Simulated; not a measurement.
# CaGe2N3: what a guessed cell relaxes into, part 2 of 3

Where does this trial cell of CaGe2N3 go when cell and atoms are let free?

DFT PBE, scalar-relativistic, plane waves, PAW. Earlier steps stand in the parts before.

**3. A loose first relaxation**

input.yaml

```yaml
crystal:
  lattice:
    - [4.17932683, 0.0, 0.0]
    - [-2.08966342, 3.61940321, 0.0]
    - [0.0, 0.0, 6.86352923]
  atoms:
    - { symbol: Ca, position: [0.0, 0.0, 0.5] }
    - { symbol: Ge, position: [0.0, 0.0, 0.84802563] }
    - { symbol: Ge, position: [0.0, 0.0, 0.15197437] }
    - { symbol: "N", position: [0.5, 0.0, 0.0] }
    - { symbol: "N", position: [0.0, 0.5, 0.0] }
    - { symbol: "N", position: [0.5, 0.5, 0.0] }
basis:
  ecutwfc: 420
kpoints:
  mp_grid: { grid: [6, 6, 4] }
hamiltonian:
  xc: pbe
scf:
  occupations: { method: gaussian, width: 0.1 }
  lower_state_search: "off"
output:
  forces: true
  stress: true
  eigenvalues: true
relax:
  adjacent_minimum: "off"
  f_tol: 0.04
  max_steps: 70
  cell: { stress_tol: 0.4 }
```

The run is started by

```
dft run input.yaml --threads 1 --pin off --max-ram 2560MiB --backend cpu --events-out ev --progress --plain --runs-dir out
```

Log:

```text
Warning: RAYON_NUM_THREADS=1 ignored (pool sized by the plan → 1); use --threads N
Engine: dft, aarch64-unknown-linux-gnu
Pseudopotentials: kind: paw
Pseudopotential: Ca, paw, valence charge 10, recommended cutoff 420 eV (normal), Ca.paw
Pseudopotential: Ge, paw, valence charge 14, recommended cutoff 420 eV (normal), Ge.paw
Pseudopotential: N, paw, valence charge 5, recommended cutoff 420 eV (normal), N.paw
Functional definition: PBE
  parameter kappa = 0.804
  parameter beta = 0.06672455060314922
  exchange = pbe_x(kappa = kappa, mu = beta*pi^2/3)
  correlation = pbe_c(beta = beta)
Crystal: 6 atoms, lattice volume = 103.822 Å³
Basis set: ecut = 420 eV, 1985 PW (Γ), exchange–correlation on 60×60×96 points (8 copies of the dense FFT grid, shifted against one another)
Bands: 33, of which v1, the nominal top of the filled ones, is band 27 counted from 1 (26 counted from 0)
Symmetry: 24 space group operations
Space group: P6/mmm (ITA 191), of the structure as read, at distance tolerance 4.7e-5 Å
k-points: 21 of 144
Non-local potential: Ca, projectors of the file, l = 0: 3, l = 1: 2, l = 2: 2
Non-local potential: Ge, projectors of the file, l = 0: 2, l = 1: 2, l = 2: 3, l = 3: 1
Non-local potential: N, projectors of the file, l = 0: 2, l = 1: 2, l = 2: 1
PAW form: soft (Blöchl's): semilocal exchange-correlation on the pseudo side does not see the compensation charge
PAW one-centre angular grid: Ca, 110 points (default); XC on 64 Gauss nodes
PAW one-centre angular grid: Ge, 590 points (default); XC on 64 Gauss nodes
PAW one-centre angular grid: N, 110 points (default); XC on 64 Gauss nodes
Initial density: superposition of atomic densities (neutral atoms: chi_scale 0, normalization atom), corrected by the library's trained network
Initial wavefunctions: pseudopotential atomic-orbital guess
Functional: x = pbe(κ = 0.804, μ = 0.2195149727645171), c = pbe(β = 0.06672455060314922)
SCF iter   1: F=—  HF=-11545.115220 eV  |F-HF|=—  |Δ(HF+E_count)|=         —  Δρ=2.67e-2  dr2=2.21e0  ethr=1.77e-3  ⟨swp⟩=7.5  Hψ=3041  notcnv=0
preconditioner: auto → LDOS  [metal: Δε(μ)=0.010 eV  Ē_g=17.108 eV  σ=0.100 eV  W_gap=0.06  n_scr=22 (ndim 8)  ℏωp=26.0 eV  f_vac=0.022  D(μ)=4.01/eV (n_scr^D=34)  β→1.0]
SCF iter   2: F=—  HF=-11544.986675 eV  |F-HF|=—  |Δ(HF+E_count)|=   1.29e-1  Δρ=1.85e-2  dr2=7.46e-1  ethr=1.77e-3  ⟨swp⟩=2.3  Hψ=1013  notcnv=0  defer=25
SCF iter   3: F=—  HF=-11544.939397 eV  |F-HF|=—  |Δ(HF+E_count)|=   4.73e-2  Δρ=3.14e-3  dr2=2.39e-2  ethr=1.41e-3  ⟨swp⟩=1.9  Hψ=741  notcnv=0  defer=25
SCF iter   4: F=—  HF=-11544.938274 eV  |F-HF|=—  |Δ(HF+E_count)|=   1.12e-3  Δρ=6.85e-4  dr2=1.04e-3  ethr=4.50e-5  ⟨swp⟩=1.3  Hψ=729  notcnv=0  defer=24
SCF iter   5: F=—  HF=-11544.938200 eV  |F-HF|=—  |Δ(HF+E_count)|=   7.36e-5  Δρ=2.11e-4  dr2=5.54e-5  ethr=1.96e-6  ⟨swp⟩=2.0  Hψ=808  notcnv=0  defer=24
SCF iter   6: F=—  HF=-11544.938241 eV  |F-HF|=—  |Δ(HF+E_count)|=   4.06e-5  Δρ=7.38e-5  dr2=5.18e-6  ethr=1.04e-7  ⟨swp⟩=2.1  Hψ=1216  notcnv=0  defer=24
SCF iter   7: F=—  HF=-11544.938240 eV  |F-HF|=—  |Δ(HF+E_count)|=   9.27e-7  Δρ=3.11e-5  dr2=1.60e-6  ethr=9.78e-9  ⟨swp⟩=2.0  Hψ=1194  notcnv=0  defer=24
SCF iter   8: F=—  HF=-11544.938240 eV  |F-HF|=—  |Δ(HF+E_count)|=   2.52e-7  Δρ=1.58e-5  dr2=2.56e-7  ethr=3.03e-9  ⟨swp⟩=2.0  Hψ=890  notcnv=0  defer=24
SCF iter   9: F=—  HF=-11544.938240 eV  |F-HF|=—  |Δ(HF+E_count)|=   9.00e-9  Δρ=7.32e-6  dr2=1.20e-7  ethr=1.89e-10  ⟨swp⟩=8.5  Hψ=2777  notcnv=0
SCF iter  10: F=-11544.938240 eV  HF=-11544.938240 eV  |F-HF|=8.37e-9  |Δ(HF+E_count)|=   1.12e-8  Δρ=1.83e-6  dr2=1.20e-8  ethr=1.89e-10  ⟨swp⟩=4.0  Hψ=2008  notcnv=0
SCF 1 converged in 10 iterations: F = -11544.938240 eV  dr2 = 1.20e-8
relax step   1: F+E_penalty+E_count = -11544.93823998 eV  Δ(F+E_penalty+E_count) = +0.000e0 eV  max|allowed force component| = 1.708e0 eV/Å  Δτ_max = 0.0000 Å  P = +18.210 GPa  Ω = 103.822 Å³  (10 SCF iters, dr2 threshold 1.00e-7 eV, accepted)
Crystal: 6 atoms, lattice volume = 108.489 Å³
Basis set: ecut = 420 eV, 2071 PW (Γ), exchange–correlation on 60×60×96 points (8 copies of the dense FFT grid, shifted against one another)
Initial density: handed on by an earlier stage of this run
Initial wavefunctions: those handed on with the density
iter 1 solved again at ethr=2.88e-4 eV; its pass at ethr=3.10e-3 eV (dr2=1.52e-1 eV) is discarded
SCF iter   1: F=—  HF=-11546.419273 eV  |F-HF|=—  |Δ(HF+E_count)|=         —  Δρ=9.95e-3  dr2=1.55e-1  ethr=2.88e-4  ⟨swp⟩=1.0  Hψ=3493  notcnv=0
preconditioner: auto → LDOS  [metal: Δε(μ)=0.019 eV  Ē_g=17.055 eV  σ=0.100 eV  W_gap=0.10  n_scr=22 (ndim 8)  ℏωp=25.5 eV  f_vac=0.038  D(μ)=6.19/eV (n_scr^D=66)  β→1.0]
SCF iter   2: F=—  HF=-11546.384910 eV  |F-HF|=—  |Δ(HF+E_count)|=   3.44e-2  Δρ=4.77e-3  dr2=6.58e-2  ethr=2.88e-4  ⟨swp⟩=2.5  Hψ=1140  notcnv=0
SCF iter   3: F=—  HF=-11546.382982 eV  |F-HF|=—  |Δ(HF+E_count)|=   1.93e-3  Δρ=1.75e-3  dr2=1.64e-2  ethr=1.24e-4  ⟨swp⟩=2.0  Hψ=825  notcnv=0
SCF iter   4: F=—  HF=-11546.382061 eV  |F-HF|=—  |Δ(HF+E_count)|=   9.21e-4  Δρ=1.10e-3  dr2=1.24e-3  ethr=3.09e-5  ⟨swp⟩=3.0  Hψ=1273  notcnv=0
SCF iter   5: F=—  HF=-11546.381452 eV  |F-HF|=—  |Δ(HF+E_count)|=   6.09e-4  Δρ=3.26e-4  dr2=1.51e-4  ethr=2.34e-6  ⟨swp⟩=2.0  Hψ=1285  notcnv=0
SCF iter   6: F=—  HF=-11546.381329 eV  |F-HF|=—  |Δ(HF+E_count)|=   1.24e-4  Δρ=1.37e-4  dr2=2.46e-5  ethr=2.85e-7  ⟨swp⟩=2.0  Hψ=1216  notcnv=0
SCF iter   7: F=—  HF=-11546.381344 eV  |F-HF|=—  |Δ(HF+E_count)|=   1.53e-5  Δρ=4.73e-5  dr2=2.53e-6  ethr=4.64e-8  ⟨swp⟩=2.2  Hψ=966  notcnv=0
SCF iter   8: F=-11546.381345 eV  HF=-11546.381345 eV  |F-HF|=3.73e-8  |Δ(HF+E_count)|=   6.84e-7  Δρ=1.53e-5  dr2=2.02e-7  ethr=1.13e-9  ⟨swp⟩=7.0  Hψ=2900  notcnv=0
SCF 2 converged in 8 iterations: F = -11546.381345 eV  dr2 = 2.02e-7
relax step   2: F+E_penalty+E_count = -11546.38134486 eV  Δ(F+E_penalty+E_count) = -1.443e0 eV  max|allowed force component| = 4.880e-1 eV/Å  Δτ_max = 0.0056 Å  P = +10.131 GPa  Ω = 108.489 Å³  energy of the carried Pulay correction = -7.098e-3 eV  (8 SCF iters, dr2 threshold 6.00e-7 eV, accepted)
Crystal: 6 atoms, lattice volume = 111.716 Å³
Basis set: ecut = 420 eV, 2161 PW (Γ), exchange–correlation on 60×60×96 points (8 copies of the dense FFT grid, shifted against one another)
iter 1 solved again at ethr=2.30e-4 eV; its pass at ethr=3.10e-3 eV (dr2=1.22e-1 eV) is discarded
SCF iter   1: F=—  HF=-11547.336327 eV  |F-HF|=—  |Δ(HF+E_count)|=         —  Δρ=8.19e-3  dr2=1.24e-1  ethr=2.30e-4  ⟨swp⟩=1.0  Hψ=3501  notcnv=0
preconditioner: auto → LDOS  [metal: Δε(μ)=0.029 eV  Ē_g=17.104 eV  σ=0.100 eV  W_gap=0.16  n_scr=22 (ndim 8)  ℏωp=25.1 eV  f_vac=0.036  D(μ)=4.89/eV (n_scr^D=36)  β→1.0]
SCF iter   2: F=—  HF=-11547.307729 eV  |F-HF|=—  |Δ(HF+E_count)|=   2.86e-2  Δρ=3.37e-3  dr2=3.14e-2  ethr=2.30e-4  ⟨swp⟩=2.3  Hψ=997  notcnv=0
SCF iter   3: F=—  HF=-11547.306285 eV  |F-HF|=—  |Δ(HF+E_count)|=   1.44e-3  Δρ=1.39e-3  dr2=9.10e-3  ethr=5.92e-5  ⟨swp⟩=2.0  Hψ=839  notcnv=0
SCF iter   4: F=—  HF=-11547.305657 eV  |F-HF|=—  |Δ(HF+E_count)|=   6.28e-4  Δρ=1.02e-3  dr2=1.48e-3  ethr=1.72e-5  ⟨swp⟩=2.0  Hψ=1043  notcnv=0
SCF iter   5: F=—  HF=-11547.305221 eV  |F-HF|=—  |Δ(HF+E_count)|=   4.36e-4  Δρ=2.33e-4  dr2=1.22e-4  ethr=2.80e-6  ⟨swp⟩=2.0  Hψ=1252  notcnv=0
SCF iter   6: F=—  HF=-11547.304907 eV  |F-HF|=—  |Δ(HF+E_count)|=   3.14e-4  Δρ=1.24e-4  dr2=1.70e-5  ethr=2.31e-7  ⟨swp⟩=2.0  Hψ=1225  notcnv=0
SCF iter   7: F=—  HF=-11547.304911 eV  |F-HF|=—  |Δ(HF+E_count)|=   4.22e-6  Δρ=4.64e-5  dr2=2.28e-6  ethr=3.21e-8  ⟨swp⟩=2.0  Hψ=1221  notcnv=0
SCF iter   8: F=-11547.304913 eV  HF=-11547.304912 eV  |F-HF|=6.01e-8  |Δ(HF+E_count)|=   1.00e-6  Δρ=1.10e-5  dr2=6.94e-8  ethr=1.13e-9  ⟨swp⟩=6.8  Hψ=2856  notcnv=0
SCF 3 converged in 8 iterations: F = -11547.304913 eV  dr2 = 6.94e-8
relax step   3: F+E_penalty+E_count = -11547.30491252 eV  Δ(F+E_penalty+E_count) = -9.236e-1 eV  max|allowed force component| = 1.514e-1 eV/Å  Δτ_max = 0.0020 Å  P = +5.112 GPa  Ω = 111.716 Å³  energy of the carried Pulay correction = -1.183e-2 eV  (8 SCF iters, dr2 threshold 6.00e-7 eV, accepted)
[... from here on, the SCF cycles and remarks between the steps are left out ...]
relax step   4: F+E_penalty+E_count = -11547.88509564 eV  Δ(F+E_penalty+E_count) = -5.802e-1 eV  max|allowed force component| = 9.348e-2 eV/Å  Δτ_max = 0.0011 Å  P = +2.127 GPa  Ω = 113.288 Å³  energy of the carried Pulay correction = -1.408e-2 eV  (8 SCF iters, dr2 threshold 6.00e-7 eV, accepted)
relax step   5: F+E_penalty+E_count = -11548.21674615 eV  Δ(F+E_penalty+E_count) = -3.317e-1 eV  max|allowed force component| = 2.409e-1 eV/Å  Δτ_max = 0.0054 Å  P = +1.014 GPa  Ω = 112.585 Å³  energy of the carried Pulay correction = -1.308e-2 eV  (8 SCF iters, dr2 threshold 6.00e-7 eV, accepted)
relax step   6: F+E_penalty+E_count = -11548.25804480 eV  Δ(F+E_penalty+E_count) = -4.130e-2 eV  max|allowed force component| = 9.195e-2 eV/Å  Δτ_max = 0.0119 Å  P = +0.774 GPa  Ω = 111.635 Å³  energy of the carried Pulay correction = -1.171e-2 eV  (7 SCF iters, dr2 threshold 6.00e-7 eV, accepted)
relax step   7: F+E_penalty+E_count = -11548.26433450 eV  Δ(F+E_penalty+E_count) = -6.290e-3 eV  max|allowed force component| = 1.605e-2 eV/Å  Δτ_max = 0.0064 Å  P = +0.142 GPa  Ω = 112.860 Å³  energy of the carried Pulay correction = -1.347e-2 eV  (7 SCF iters, dr2 threshold 6.00e-7 eV, accepted)
relax step   8: F+E_penalty+E_count = -11548.51846135 eV  Δ(F+E_penalty+E_count) = -2.541e-1 eV  max|allowed force component| = 5.818e-2 eV/Å  Δτ_max = 0.0000 Å  P = +2.335 GPa  Ω = 112.860 Å³  stress off target by 5.95e0 GPa  SCF on the basis re-selected at this cell (its energy is not comparable with the rows above)  (8 SCF iters)
relax step   9: F+E_penalty+E_count = -11548.60910843 eV  Δ(F+E_penalty+E_count) = -9.065e-2 eV  max|allowed force component| = 8.146e-2 eV/Å  Δτ_max = 0.0229 Å  P = +0.352 GPa  Ω = 117.617 Å³  energy of the carried Pulay correction = -9.295e-3 eV  (8 SCF iters, dr2 threshold 6.00e-7 eV, accepted)
relax step  10: F+E_penalty+E_count = -11548.60523021 eV  Δ(F+E_penalty+E_count) = +3.878e-3 eV  max|allowed force component| = 5.391e-2 eV/Å  Δτ_max = 0.0228 Å  P = -0.231 GPa  Ω = 120.449 Å³  energy of the carried Pulay correction = -1.616e-2 eV  (6 SCF iters, dr2 threshold 6.00e-7 eV, accepted)
relax step  11: F+E_penalty+E_count = -11548.61141046 eV  Δ(F+E_penalty+E_count) = -6.180e-3 eV  max|allowed force component| = 1.232e-3 eV/Å  Δτ_max = 0.0095 Å  P = -0.018 GPa  Ω = 119.283 Å³  energy of the carried Pulay correction = -1.321e-2 eV  (6 SCF iters, dr2 threshold 6.00e-7 eV, accepted)
iter 1 solved again at ethr=8.56e-6 eV; its pass at ethr=3.10e-3 eV (dr2=4.54e-3 eV) is discarded
SCF iter   1: F=—  HF=-11548.609339 eV  |F-HF|=—  |Δ(HF+E_count)|=         —  Δρ=1.17e-3  dr2=2.59e-4  ethr=8.56e-6  ⟨swp⟩=2.2  Hψ=4167  notcnv=0
preconditioner: auto → LDOS  [metal: Δε(μ)=0.038 eV  Ē_g=7.385 eV  σ=0.100 eV  W_gap=0.21  n_scr=36 (ndim 8)  ℏωp=16.3 eV  f_vac=0.014  D(μ)=2.20/eV (n_scr^D=4)  β→1.0]
SCF iter   2: F=—  HF=-11548.629466 eV  |F-HF|=—  |Δ(HF+E_count)|=   2.01e-2  Δρ=3.05e-4  dr2=2.53e-4  ethr=4.89e-7  ⟨swp⟩=2.0  Hψ=982  notcnv=0
SCF iter   3: F=—  HF=-11548.629368 eV  |F-HF|=—  |Δ(HF+E_count)|=   9.88e-5  Δρ=8.57e-5  dr2=1.02e-5  ethr=4.77e-7  ⟨swp⟩=1.9  Hψ=771  notcnv=0
SCF iter   4: F=—  HF=-11548.629372 eV  |F-HF|=—  |Δ(HF+E_count)|=   4.49e-6  Δρ=3.42e-5  dr2=2.30e-6  ethr=1.92e-8  ⟨swp⟩=2.0  Hψ=865  notcnv=0
SCF iter   5: F=—  HF=-11548.629371 eV  |F-HF|=—  |Δ(HF+E_count)|=   1.01e-6  Δρ=1.07e-5  dr2=3.75e-7  ethr=4.34e-9  ⟨swp⟩=2.7  Hψ=1241  notcnv=0
SCF iter   6: F=—  HF=-11548.629371 eV  |F-HF|=—  |Δ(HF+E_count)|=   5.34e-8  Δρ=2.60e-6  dr2=1.76e-8  ethr=7.08e-10  ⟨swp⟩=2.0  Hψ=1218  notcnv=0
SCF iter   7: F=-11548.629371 eV  HF=-11548.629371 eV  |F-HF|=2.76e-9  |Δ(HF+E_count)|=   5.44e-9  Δρ=9.84e-7  dr2=3.20e-9  ethr=7.25e-12  ⟨swp⟩=4.6  Hψ=2367  notcnv=0
SCF 12 converged in 7 iterations: F = -11548.629371 eV  dr2 = 3.20e-9
relax step  12: F+E_penalty+E_count = -11548.62937104 eV  Δ(F+E_penalty+E_count) = -1.796e-2 eV  max|allowed force component| = 4.142e-3 eV/Å  Δτ_max = 0.0000 Å  P = +0.053 GPa  Ω = 119.283 Å³  stress off target by 2.30e-1 GPa  SCF on the basis re-selected at this cell (its energy is not comparable with the rows above)  (7 SCF iters)
basis re-selected at this cell: Δ(F+E_penalty+E_count) = -1.796e-2 eV, ΔP = +0.071 GPa vs the last step (what re-selecting the basis moved, of the pressure what is left beyond the Pulay correction that the steps carried, after the strain that the cell walked since its last selection, with what the two solves' SCF thresholds leave and, on support functions, any second-order correction that the steps lacked; it is no measure of the basis error at this ecutwfc). This SCF's stress stands 2.30e-1 GPa from its target on what of the cell is left free (relax.cell.stress_tol is 4.00e-1 GPa) and its largest allowed force component is 4.14e-3 eV/Å (relax.f_tol is 4.00e-2 eV/Å): within both
SCF converged after 7 iterations
Free energy (F): -11548.629371 eV
Harris-Foulkes:  -11548.629371 eV  (|F-HF|=2.76e-9)
Internal energy: -11548.618461 eV  (E = F + TS)
E sigma→0 (E₀):  -11548.623916 eV
Entropy (-TS):   -0.010910 eV (-1.818 meV/atom)
Fermi energy:    6.419782 eV
--- Per-component energies (eV) ---
  E_band       = -550.702091
  E_kinetic    = 865.122060
  E_local      = -8919.693020  (includes V_loc(G=0)·N_el)
  E_nonlocal   = 1035.425948
  E_hartree    = 3858.658362
  E_xc         = -462.045544
  E_vxc        = -520.420304  (∫ρ·V_xc dr)
  E_paw        = -5267.678244  (= ΣΔE_a)
  E_vpaw       = -728.452314  (= ΣTr[D̂ρ^β])
  E_aug_tail   = 0.000701  (compensation charges beyond the density's cutoff)
  E_ewald      = -2658.408724
  E_smearing   = -0.010910  (= −TS)
  E_closure    = 0.000000  (closes the sum)
  Σ components = -11548.629371   (vs F -11548.629371, Δ=0.00e0)
--- Forces (eV/Å), atoms counted from 1 ---
  atom   1  Ca    -0.00000000     0.00000000     0.00000000
  atom   2  Ge     0.00000000     0.00000000     0.00414226
  atom   3  Ge     0.00000000    -0.00000000    -0.00414226
  atom   4  N      0.00000000     0.00000000     0.00000000
  atom   5  N      0.00000000     0.00000000     0.00000000
  atom   6  N     -0.00000000     0.00000000     0.00000000
  max |Σ_I F_I| component: 8.67e-19 eV/Å
--- Stress (GPa, compression-positive) ---
       -0.036065       0.000000      -0.000000
        0.000000      -0.036065       0.000000
       -0.000000       0.000000       0.230300
  P = ⅓ Tr σ = 0.0527 GPa (0.527 kbar)
--- Band table (eV; the first three rows and the last of 21) ---
  k-point 0: bands = ["-35.8001", "-18.7421", "-18.7192", "-18.7192", "-18.7092", "-18.7092", "-18.7074", "-18.7074", "-18.6459", "-18.6459", "-18.6039", "-16.7618", "-16.7618", "-16.7422", "-12.5123", "-4.6907", "-4.6907", "-2.8730", "-1.5103", "-0.7461", "-0.2831", "-0.2831", "3.5017", "3.7842", "5.6949", "5.8868", "5.8868", "8.7483", "8.7483", "8.7493", "8.7493", "9.0562", "9.6667"]
  k-point 1: bands = ["-35.8001", "-18.7430", "-18.7192", "-18.7192", "-18.7091", "-18.7091", "-18.7074", "-18.7074", "-18.6459", "-18.6459", "-18.6030", "-16.7618", "-16.7618", "-16.7423", "-12.5121", "-4.6906", "-4.6906", "-2.8976", "-1.5103", "-0.6785", "-0.2832", "-0.2832", "3.1506", "4.2072", "5.4747", "5.8868", "5.8868", "8.7512", "8.7512", "8.8759", "8.8759", "9.1170", "9.6668"]
  k-point 2: bands = ["-35.8001", "-18.7439", "-18.7192", "-18.7192", "-18.7091", "-18.7091", "-18.7074", "-18.7074", "-18.6460", "-18.6460", "-18.6020", "-16.7618", "-16.7618", "-16.7424", "-12.5120", "-4.6906", "-4.6906", "-2.9212", "-1.5104", "-0.6098", "-0.2835", "-0.2835", "2.9557", "4.5643", "5.1707", "5.8861", "5.8861", "8.7530", "8.7530", "9.1284", "9.1284", "9.1807", "9.4511"]
  k-point 20: bands = ["-35.7912", "-18.7416", "-18.7230", "-18.7230", "-18.7109", "-18.7109", "-18.7031", "-18.7031", "-18.6482", "-18.6482", "-18.5975", "-16.8270", "-16.8270", "-16.7282", "-9.6107", "-9.6107", "-7.5730", "-0.7494", "-0.6526", "1.8225", "1.8225", "2.4055", "2.4055", "3.3971", "5.8853", "6.8913", "6.8913", "7.0069", "7.0069", "7.7364", "7.7364", "8.8832", "9.4393"]
--- Relaxed structure (10 steps of the walk, 10 accepted, 2 SCFs on fresh bases) ---
  F+E_penalty+E_count = -11548.62937104 eV   max|allowed force component| = 4.142e-3 eV/Å   (the final SCF, on the basis selected at the relaxed cell)
  cell:  # Å, volume = 119.2830 Å³
    - [3.9440657118983036, 2.724251350646583e-9, 1.1327977603605321e-34]
    - [-1.972032858308423, 3.4156610993369623, -5.5024557213862815e-34]
    - [1.8603451891553488e-34, -9.360319495041474e-34, 8.85440934486217]
  atoms:
    - { symbol: Ca, position: [-2.2409051855942504e-35, 1.1824723810470475e-35, 0.5] }
    - { symbol: Ge, position: [1.2807969739641309e-34, -3.473512624290862e-35, 0.8513581310214107] }
    - { symbol: Ge, position: [-3.8417214740543176e-35, -1.4115764024349235e-34, 0.14864186897858941] }
    - { symbol: N, position: [0.5, -2.885940849745343e-54, -1.0531046406335032e-20] }
    - { symbol: N, position: [5.551115123125783e-17, 0.5, -1.0531046406335032e-20] }
    - { symbol: N, position: [0.5, 0.5, -1.0531046406335032e-20] }
```

Run time: 69 s. Hardware: 1 thread of Arm Neoverse V1, shared host; peak memory 0.4 GiB.

The steps of the relaxation:

| step | E - E(step 1) (eV/cell) | largest force component (eV/Å) | pressure (GPa) | volume (Å³) |
| --- | --- | --- | --- | --- |
| 1 | 0.0000 | 1.7082 | 18.21 | 103.82 |
| 2 | -1.4431 | 0.4880 | 10.13 | 108.49 |
| 3 | -2.3667 | 0.1514 | 5.11 | 111.72 |
| 4 | -2.9469 | 0.0935 | 2.13 | 113.29 |
| 5 | -3.2785 | 0.2409 | 1.01 | 112.59 |
| 6 | -3.3198 | 0.0919 | 0.77 | 111.63 |
| 7 | -3.3261 | 0.0160 | 0.14 | 112.86 |
| 8 | -3.5802 | 0.0582 | 2.34 | 112.86 |
| 9 | -3.6709 | 0.0815 | 0.35 | 117.62 |
| 10 | -3.6670 | 0.0539 | -0.23 | 120.45 |
| 11 | -3.6732 | 0.0012 | -0.02 | 119.28 |
| 12 | -3.6911 | 0.0041 | 0.05 | 119.28 |

Step 1 is the start. Steps 8, 12 each repeat the geometry before them on a plane-wave basis chosen anew, so the energy can jump there without any move. The walk judges its steps with a correction for the finite basis (Pulay term) that this column leaves out, so accepted steps can climb here and lower ones be refused.

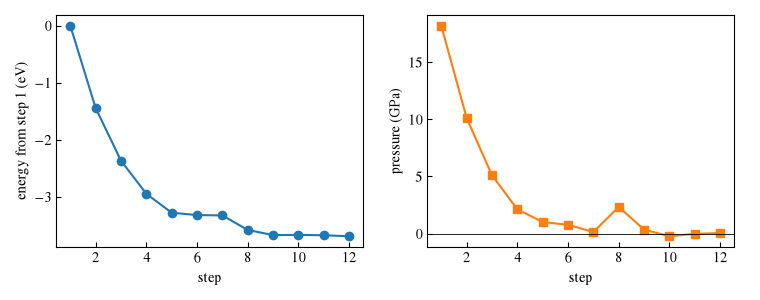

Energy and pressure along the relaxation.

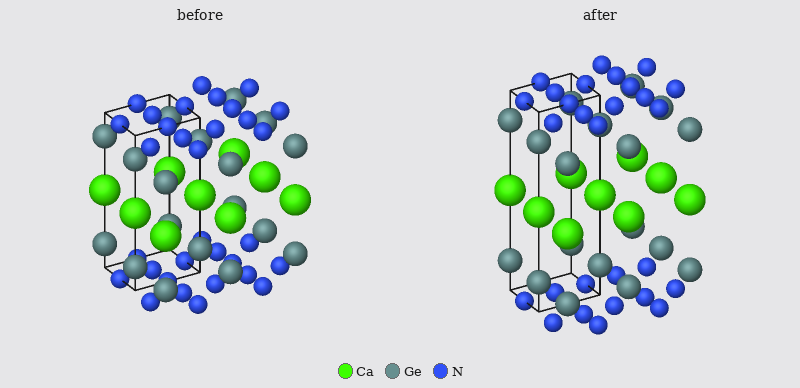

The structure before (left) and after (right) the relaxation, drawn at the same scale.

|  | before | after | change |
| --- | --- | --- | --- |
| a (Å) | 4.179 | 3.944 | -5.6 % |
| b (Å) | 4.179 | 3.944 | -5.6 % |
| c (Å) | 6.864 | 8.854 | +29.0 % |
| volume (Å³/atom) | 17.30 | 19.88 | +14.9 % |
| shortest distance (Å) | 2.086 | 1.972 | -5.5 % |
| space group (0.01 Å) | P6/mmm | P6/mmm | same |

The run keeps the 24 symmetry operations of the start, so it could not have lowered the symmetry.

[end of part 2 of 3]
